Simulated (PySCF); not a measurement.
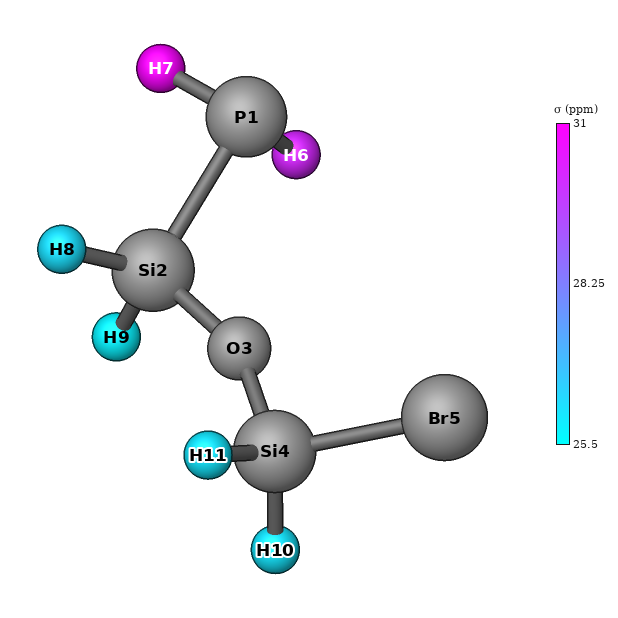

Atoms are coloured by their isotropic NMR shieldings (H only, the others grey). Geometry: an image of a reaction path computed with GFN2-xTB, not a minimum. Level of theory: GIAO PBE0/pcSseg-1 NMR shielding, non-relativistic, gas phase (PySCF 2.14.0).

Q: Which H atom is the most shielded (lowest chemical shift)?

A: H7 (30.86 ppm).

Q: Which H atom is the least shielded (highest chemical shift)?

A: H9 (25.76 ppm).

Q: How wide is the range of H shifts?

A: 5.10 ppm.

Give the isotropic NMR shieldings of the H atoms atom by atom.

```csv
atom,σ (ppm)
H6,30.12
H7,30.86
H8,26.16
H9,25.76
H10,26.02
H11,26.01
```

The PBE0/pcSseg-1 NMR shielding run behind this (11 atoms in its input) took 33 s (wall time) on one thread of AMD EPYC, with a peak memory of 0.81 GiB. The host was shared with other jobs.
